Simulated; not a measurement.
# LiReC4: from a guess to a relaxed structure

The task: take a trial cell of LiReC4 to zero force and stress.

Method: DFT PBE, scalar-relativistic, plane waves, PAW.

## Step 1: The starting structure

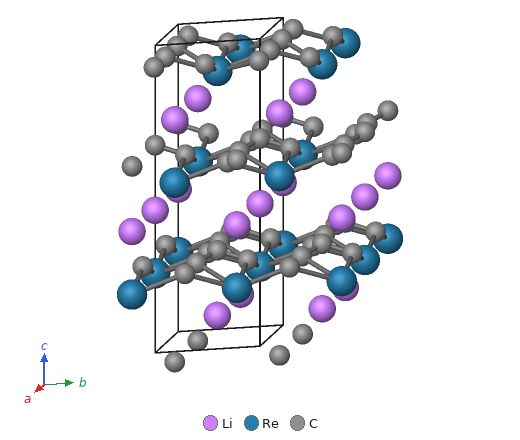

The starting structure, seen slightly off an axis (lithium purple, rhenium blue, carbon grey). 2×2×1 cells are drawn. The cell drawn here is the conventional one.

Structure file:

```
Li Re C
1.0
     2.22185    1.28278    4.21418
    -2.22185    1.28278    4.21418
     0.00000   -2.56557    4.21418
Li Re C
1 1 4
Direct
  0.53631 0.53631 0.53631
  0.74125 0.74125 0.74125
  0.18910 0.67522 0.18910
  0.18910 0.18910 0.67522
  0.67522 0.18910 0.18910
  0.32448 0.32448 0.32448
```

The cell is invented: random cell by space group and Wyckoff sites (R3m, No. 160). Its size is a rough estimate.

## Step 2: Probe: one point on a coarse mesh

File input.yaml:

```yaml
crystal:
  lattice:
    - [2.22184862, 1.2827849, 4.21417922]
    - [-2.22184862, 1.2827849, 4.21417922]
    - [0.0, -2.5655698, 4.21417922]
  atoms:
    - { symbol: Li, position: [0.53630956, 0.53630956, 0.53630956] }
    - { symbol: Re, position: [0.74124686, 0.74124686, 0.74124686] }
    - { symbol: C, position: [0.18909551, 0.67521851, 0.18909551] }
    - { symbol: C, position: [0.18909551, 0.18909551, 0.67521851] }
    - { symbol: C, position: [0.67521851, 0.18909551, 0.18909551] }
    - { symbol: C, position: [0.32448182, 0.32448182, 0.32448182] }
basis:
  ecutwfc: 420
kpoints:
  mp_grid: { grid: [6, 6, 6] }
hamiltonian:
  xc: pbe
scf:
  occupations: { method: gaussian, width: 0.1 }
  lower_state_search: "off"
output:
  forces: true
  stress: true
  eigenvalues: true
```

On the command line:

```
$ dft run input.yaml --threads 1 --pin off --max-ram 2560MiB --backend cpu --events-out ev --progress --plain --runs-dir out
```

Output, cut to the lines that bear on the results:

```text
[...]
SCF converged after 8 iterations
Free energy (F): -12063.732613 eV
[...]
E sigma→0 (E₀):  -12063.723144 eV
Entropy (-TS):   -0.018938 eV (-3.156 meV/atom)
Fermi energy:    8.335393 eV
[...]
--- Forces (eV/Å), atoms counted from 1 ---
  atom   1  Li    -0.00000000    -0.00000000    -0.51764838
  atom   2  Re    -0.00000000    -0.00000000    -2.31486012
  atom   3  C     -5.68486492     3.28215829     3.05157333
  atom   4  C     -0.00000000    -6.56431659     3.05157333
  atom   5  C      5.68486492     3.28215829     3.05157333
  atom   6  C      0.00000000     0.00000000    -6.32226896
[...]
--- Stress (GPa, compression-positive) ---
       12.997523      -0.000000      -0.000000
       -0.000000      12.997523      -0.000000
       -0.000000      -0.000000      -2.212153
  P = ⅓ Tr σ = 7.9276 GPa (79.276 kbar)
--- Band table (eV; the first three rows and the last of 32) ---
  k-point 0: bands = ["-71.4405", "-37.8715", "-33.4763", "-33.4763", "-33.0285", "-10.4308", "-3.6954", "-3.6954", "-0.4116", "1.3580", "2.8583", "2.8583", "5.9409", "5.9409", "7.4898", "8.6723", "8.9356", "8.9356", "10.9935", "10.9935", "11.8652", "11.8652", "12.0594"]
[...]
```

Run time: 9.4 s. Hardware: 1 thread of Intel Xeon at 2.50GHz (Skylake/Cascade Lake), shared host; peak memory 0.4 GiB.

From the probe: pressure 7.9 GPa, largest force 7.24 eV/Å, gap on this mesh none (metal). A cheap, loose relaxation comes first.

(Continued in part 2 of 4.)
